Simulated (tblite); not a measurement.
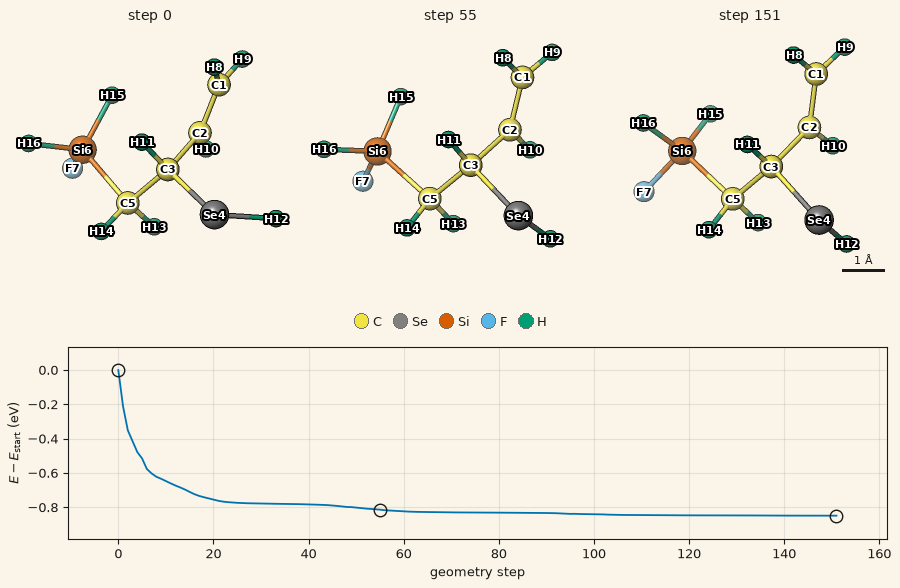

Frames of a relaxation of C$_{4}$H$_{9}$FSeSi, marked on the history of the run. Style: ball-and-stick. Shown at a tilt.

Level of theory: GFN2-xTB geometry optimisation, gas phase (tblite 0.8.0). 

> Describe the path.

The largest move after the best rigid fit is that of H15, 1.22 Å. By element the largest moves are H 1.22 Å, F 1.06 Å, C 0.36 Å, Se 0.17 Å, Si 0.11 Å. Some distances before and after: C3–Se4 1.920 → 2.024 Å, Se4–H12 1.548 → 1.448 Å, Si6–F7 1.685 → 1.611 Å, C5–Si6 1.867 → 1.901 Å. Among the angles between lasting bonds that change: C3–Se4–H12 113.1° → 94.2°, H15–Si6–H16 107.2° → 114.6°, C2–C3–C5 106.0° → 113.2°. Among other motions, groups turn about C3–Se4 by about 45°, C5–Si6 by about 40°, C2–C3 by about 25°. After 151 geometry steps the energy has fallen by 0.849 eV. From step 0 to 55: H12 moves most (0.98 Å), energy −0.813 eV. From step 55 to 151: H atoms move most (0.80 Å), energy −0.035 eV.

Cost: the GFN2-xTB geometry optimisation behind this (16 atoms in its input) took 1.8 s (wall time) on one thread of Arm Neoverse N1, with a peak memory of 0.18 GiB. The host was shared with other jobs, which can slow a run.
